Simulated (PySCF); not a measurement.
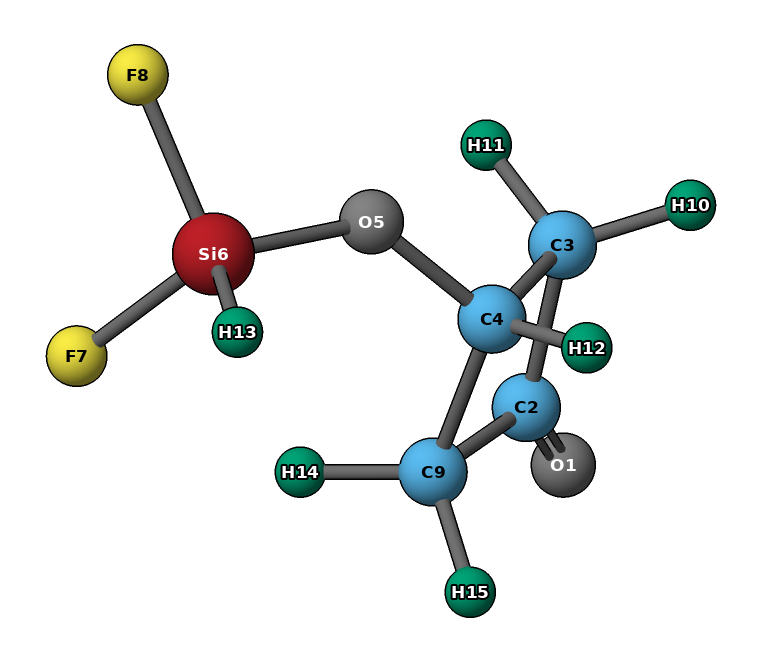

The questions are on ESP-fitted charges. The computed structure is the end point of a GFN2-xTB optimisation. No frequency run is at hand to confirm it as a minimum. Level of theory: PBE0/pcSseg-1, gas phase (PySCF 2.14.0).

Q: Which atom carries the highest charge (most positive or least negative)?

A: Si6 (0.96 e).

Q: And the lowest?

A: C3 (−0.67 e).

Give the ESP-fitted charges atom by atom.

| atom | value (e) |
| --- | --- |
| O1 | −0.52 |
| C2 | 0.78 |
| C3 | −0.67 |
| C4 | 0.64 |
| O5 | −0.56 |
| Si6 | 0.96 |
| F7 | −0.32 |
| F8 | −0.30 |
| C9 | −0.64 |
| H10 | 0.18 |
| H11 | 0.22 |
| H12 | −0.03 |
| H13 | −0.12 |
| H14 | 0.20 |
| H15 | 0.16 |

The geometry is semi-empirical. Around Si such bond lengths and angles can be off by a tenth of an ångström or more and by several degrees, and values that hang on the shape move with them.

Timing: the PBE0/pcSseg-1 NMR shielding run behind this (15 atoms in its input) took 57 s (wall time) on one thread of Arm Neoverse N1, with a peak memory of 0.83 GiB. The host was shared, so the time is rough.
